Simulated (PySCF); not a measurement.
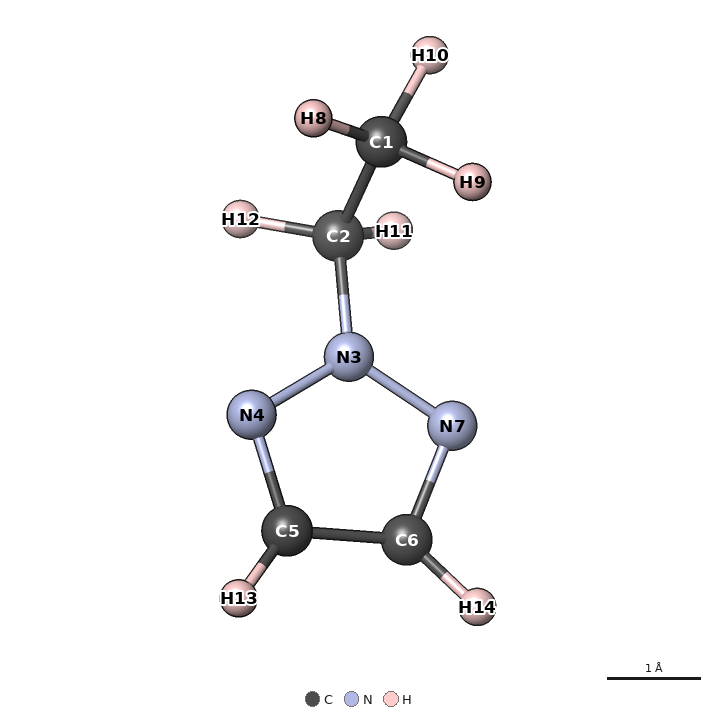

Orthographic view with a scale bar. Geometry: a distorted geometry made from a computed GFN2-xTB structure, not a minimum.

Write Cartesian coordinates in Å in the frame of the picture: x to the right, y up, z towards the viewer, origin at the mean of the atomic positions.

```xyz
14
C4H7N3
C    0.24   2.07   0.28
C   -0.23   1.05  -0.74
N   -0.11  -0.26  -0.23
N   -1.17  -0.89   0.43
C   -0.79  -2.15   0.53
C    0.51  -2.25  -0.06
N    1.01  -1.01  -0.37
H   -0.50   2.33   1.08
H    1.23   1.64   0.83
H    0.76   3.01  -0.34
H    0.37   1.11  -1.57
H   -1.29   1.23  -1.03
H   -1.31  -2.89   1.08
H    1.28  -2.98   0.10
```

The PBE0/pcSseg-1 NMR shielding run behind this (14 atoms in its input) took 52 s on one thread (processor not recorded).
